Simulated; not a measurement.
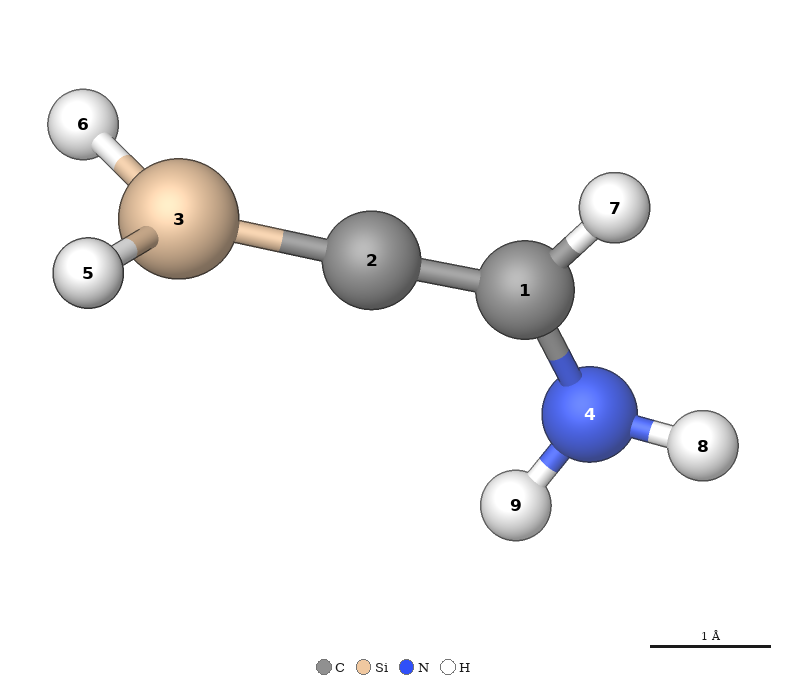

Computed geometry: PBE0-D4/def2-TZVP optimisation. No frequency run is at hand to confirm it as a minimum.

Q: Describe the coordination of atom 1.

A: C1 has 3 neighbours (C2 at 1.32, N4 at 1.37, H7 at 1.09 Å); the arrangement is trigonal planar.

Q: Describe the coordination of atom 3.

A: Si3 has 3 neighbours (C2 at 1.67, H5 at 1.48, H6 at 1.48 Å); the arrangement is trigonal planar.

Q: What is the geometry at C2?

A: C2 has 2 neighbours (C1 at 1.32, Si3 at 1.67 Å); the arrangement is linear.

Cost: the PBE0-D4/def2-TZVP run behind this (9 atoms in its input) took 15 s of wall time on 2 threads of Intel Xeon 6975P-C. The host was shared with other jobs. The program was a development build.
